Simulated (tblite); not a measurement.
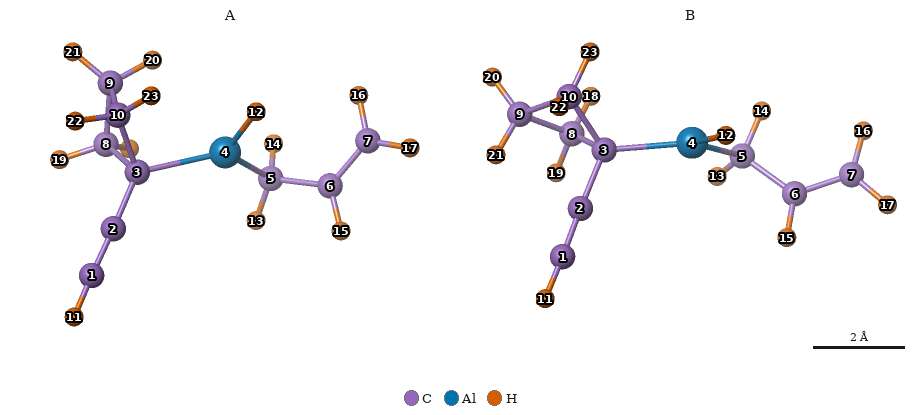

Two geometries of C9H13Al, drawn at one scale. One is the start of a relaxation, the other its converged end. A ball-and-stick model, seen at a tilt.

Computed with GFN2-xTB geometry optimisation, gas phase in tblite 0.8.0. 

### Which geometry has the lower energy?

Structure A is the relaxed one. H20 moves most after the best rigid fit: 2.69 Å. By element the largest moves are H 2.69 Å, C 1.32 Å, Al 0.37 Å. Near-neighbour distances that change, for instance: Al4–C9 3.887 → 2.978 Å, C3–Al4 1.955 → 2.024 Å, Al4–H12 1.614 → 1.547 Å, Al4–C5 1.975 → 2.011 Å. Among the angles between lasting bonds that change: Al4–C3–C10 116.7° → 100.5°, Al4–C3–C8 115.2° → 101.7°, Al4–C5–C6 107.1° → 96.0°. Among other motions, torsion angles change about C3–C10 by about 60°, C3–C8 by about 60°, C8–C9 by about 60°. The energy falls by 0.916 eV in 234 geometry steps. Cost: 2.6 s on 1 thread of Arm Neoverse V1, with other jobs on the host.
